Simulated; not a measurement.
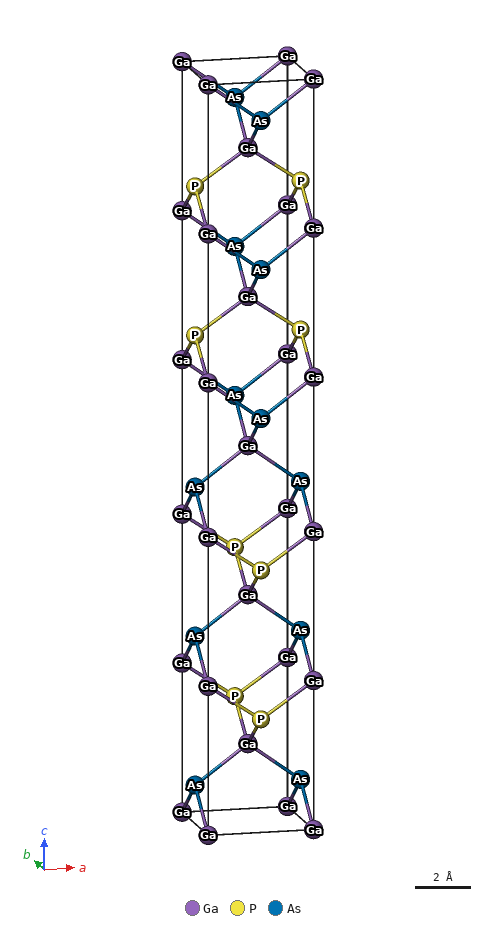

An orthographic ball-and-stick view of the structure, slightly off an axis. The edges of the conventional unit cell are marked.

Ga₅As₃P₂, space group I-4m2 (No. 119), a = 3.991 Å, b = 3.991 Å, c = 28.274 Å, α = 90.00°, β = 90.00°, γ = 90.00°. It goes back to a structure type filled with these elements by a generator (whether the compound takes this form wasn't checked). Earlier steps of the study, as a rule a relaxation of our own, may have changed the cell and positions, so they can lie some per cent off the listed ones. It was run through an electronic-structure code as a DFT input.

This one geometry was computed with an electronic-structure code (DFT, plane waves, PAW) at three levels of theory: PBEsol, PBE and r2SCAN.

> Which level gives the highest pressure at this volume, and what does that say about its equilibrium volume?

Highest: PBE (0.0 GPa), which points to the largest equilibrium volume. Lowest, with the smallest volume: PBEsol (-2.9 GPa) and r2SCAN (-2.6 GPa). Levels within 0.5 GPa of each other can't be told apart.

> How does the band gap change with the level of theory?

PBEsol: a gap of 0.60 eV, direct; PBE: a gap of 0.67 eV, direct; r2SCAN: a gap of 1.15 eV, direct.

> Collect the results in a table.

| level | cutoff (eV) | k-mesh of the run's cell | gap (eV) | pressure (GPa) |
| --- | --- | --- | --- | --- |
| PBEsol | 420 | 10×10×10 | 0.60 | -2.9 |
| PBE | 420 | 10×10×10 | 0.67 | 0.0 |
| r2SCAN | 500 | 10×10×10 | 1.15 | -2.6 |

Gaps are taken on the k-mesh, the band path or extra points of each run.

Wall times with 10 atoms in the input: PBE single point, 6.1 min; PBEsol single point, 6.6 min; r2SCAN single point, 11 min. They ran on 4 threads of Intel Xeon Platinum 8259CL (Skylake/Cascade Lake). Launch command: `dft run input.yaml --threads 4 --pin off --max-ram 8192MiB --backend cpu --events-out ev --progress --plain --runs-dir out`. The times give a sense of scale, and aren't a controlled comparison. The hosts were shared, so the times are rough. The program was a development build.
